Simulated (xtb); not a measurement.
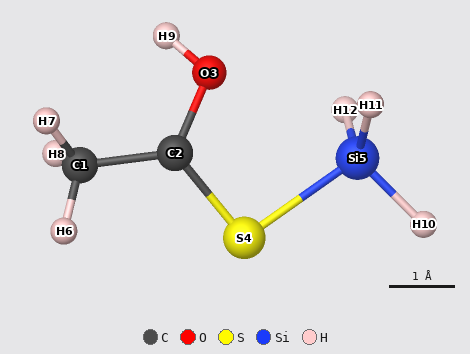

Figure 1. The structure as given in the input (ball-and-stick view, seen on its broad side; atoms are numbered from 1 in the order of the input).

# Energy and gradient calculation of C2H7OSSi

C2H7OSSi, multiplicity 2, SMILES C[C](O)S[SiH3], computed with GFN-FF (xtb 6.7.1).

The geometry comes from this level: GFN2-xTB.

What the program printed:
```
* xtb version 6.7.1
   ID    Z sym.   atoms
    1    6 C      1, 2
    2    8 O      3
    3   16 S      4
    4   14 Si     5
    5    1 H      6-12

           -------------------------------------------------
          |                Calculation Setup                |
           -------------------------------------------------

          program call               : xtb input.xyz --grad --gff -u 1
          coordinate file            : input.xyz
          omp threads                :                     1

          ==================== Thresholds ====================
          CN  :   150.00000
          rep :   500.00000
          disp:  2500.00000
          HB1 :   250.00000
          HB2 :   450.00000

          Pauling EN used:
          Z : 1  EN :  2.20
          Z : 6  EN :  2.55
          Z : 8  EN :  3.44
          Z :14  EN :  1.90
          Z :16  EN :  2.58
          electric field strengths (au): 0.000

           -------------------------------------------------
          |           Force Field Initialization            |
           -------------------------------------------------

          distances ...
          ----------------------------------------
          generating topology and atomic info file ...
          pair mat ...
          computing topology distances matrix with Floyd-Warshall algo ...
          making topology EEQ charges ...
          #fragments for EEQ constrain: 1
          ----------------------------------------
          generating topology and atomic info file ...
          pair mat ...
          computing topology distances matrix with Floyd-Warshall algo ...
          making topology EEQ charges ...
          #fragments for EEQ constrain: 1
          rings ...
          # BATM   52
          # H in HB   4
WARNING: probably wrong pi occupation for system 1. Second attempt with Nel=Nel-1!
 at,nb,topo%hyb,Npiel:           2 C              3           2           1
 at,nb,topo%hyb,Npiel:           3 O              2           3           2
 at,nb,topo%hyb,Npiel:           4 S              2           3           2

          eigenvalues
 #    :           1          2          3
 occ. :        2.000      1.994      0.006
 eps  :        -4.074     -2.197      1.813

  atom   neighbors  erfCN metchar sp-hybrid imet pi  qest     coordinates
    1  C       4    3.50   0.00         3    0    0  -0.057   -2.580780    2.129211    2.047537
    2  C       3    2.79   0.00         2    0    1   0.104   -0.957335    0.145603    0.898073
    3  O       2    1.95   0.00         3    0    1  -0.437    1.591055    0.109623    1.502767
    4  S       2    1.96   0.00         3    0    1  -0.090   -1.587181   -0.941140   -2.130969
    5  Si      4    3.47   0.04         3    0    0   0.081    2.135750   -2.513185   -2.784304
    6  H       1    0.97   0.00         0    0    0   0.046   -4.510398    1.881657    1.395449
    7  H       1    0.97   0.00         0    0    0   0.046   -2.545801    1.979639    4.105354
    8  H       1    0.97   0.01         0    0    0   0.046   -1.966638    4.045752    1.537462
    9  H       1    0.97   0.00         0    0    0   0.225    2.068910    1.620913    2.405980
   10  H       1    0.96   0.01         0    0    0   0.012    1.724866   -3.785121   -5.191078
   11  H       1    0.96   0.01         0    0    0   0.012    2.720941   -4.251015   -0.743740
   12  H       1    0.96   0.01         0    0    0   0.012    3.906612   -0.421919   -3.042497

          #atoms :   12
          #bonds :   11
          #angl  :   17
          #tors  :   14
          #nmol  :   1
          #optfrag :   1
           -------------------------------------------------
          |                   G F N - F F                   |
          |          A general generic force-field          |
          |                  Version 1.0.3                  |
           -------------------------------------------------
          Number of HB bonds (bound hydrogen)     42
          Number of HB bonds (unbound hydrogen)   30
          Number of XB bonds                      0

 E+G (total)                   0 d,  0 h,  0 min,  0.000 sec
 distance/D3 list               ...        0 min,  0.000 sec (  1.104%)
 non bonded repulsion           ...        0 min,  0.000 sec ( 15.572%)
 dCN                            ...        0 min,  0.000 sec (  3.489%)
 EEQ energy and q               ...        0 min,  0.000 sec (  6.535%)
 D3                             ...        0 min,  0.000 sec ( 10.405%)
 EEQ gradient                   ...        0 min,  0.000 sec (  2.543%)
 bonds                          ...        0 min,  0.000 sec (  7.257%)
 bend and torsion               ...        0 min,  0.000 sec ( 22.509%)
 bonded ATM                     ...        0 min,  0.000 sec (  6.464%)
 HB/XB (incl list setup)        ...        0 min,  0.000 sec ( 12.852%)

         :::::::::::::::::::::::::::::::::::::::::::::::::::::
         ::                     SUMMARY                     ::
         :::::::::::::::::::::::::::::::::::::::::::::::::::::
         :: total energy              -1.504523848638 Eh    ::
         :: gradient norm              0.080640868575 Eh/a0 ::
         ::.................................................::
         :: bond energy               -1.549936270382 Eh    ::
         :: angle energy               0.019615338203 Eh    ::
         :: torsion energy             0.014613261963 Eh    ::
         :: repulsion energy           0.085197381567 Eh    ::
         :: electrostat energy        -0.065407900122 Eh    ::
         :: dispersion energy         -0.006266919543 Eh    ::
         :: HB energy                  0.000000000000 Eh    ::
         :: XB energy                  0.000000000000 Eh    ::
         :: bonded atm energy         -0.002338740323 Eh    ::
         :: external energy            0.000000000000 Eh    ::
         :: add. restraining           0.000000000000 Eh    ::
         :: total charge               0.000000000000 e     ::
         :::::::::::::::::::::::::::::::::::::::::::::::::::::

           -------------------------------------------------
          |                Property Printout                |
           -------------------------------------------------

molecular dipole:
                 x           y           z       tot (Debye)
 q only:        0.052       0.238      -0.031       0.623

           -------------------------------------------------
          | TOTAL ENERGY               -1.504523848638 Eh   |
          | GRADIENT NORM               0.080640868575 Eh/α |
           -------------------------------------------------
########################################################################
[WARNING] Runtime exception occurred
-1- gfnff_setup: Could not read topology file.
########################################################################

------------------------------------------------------------------------
------------------------------------------------------------------------
 total:
 *  cpu-time:     0 d,  0 h,  0 min,  0.003 sec
 * ratio c/w:     0.999 speedup
 SCF:
 *  cpu-time:     0 d,  0 h,  0 min,  0.000 sec
 * ratio c/w:     0.997 speedup
```

The run was set up as follows.

Input file (input.xyz):
```
12

C     -1.365690     1.126730     1.083510
C     -0.506600     0.077050     0.475240
O      0.841950     0.058010     0.795230
S     -0.839900    -0.498030    -1.127660
Si     1.130190    -1.329920    -1.473390
H     -2.386800     0.995730     0.738440
H     -1.347180     1.047580     2.172460
H     -1.040700     2.140920     0.813590
H      1.094820     0.857750     1.273190
H      0.912760    -2.003000    -2.747000
H      1.439860    -2.249540    -0.393570
H      2.067290    -0.223270    -1.610020
```

Run as:
```bash
xtb input.xyz --grad --gff -u 1 > input.out 2> xtb.err
```

Key numbers:

```tsv
quantity	value
outcome	converged
total energy	−1.504524 hartree
dispersion energy	−0.006267 hartree
largest force	3.242 eV/Å
dipole moment	0.62 D
hardware	1 thread of AMD EPYC (Zen 4), 64 GiB of memory available, shared host
peak memory	0.067 GiB
```
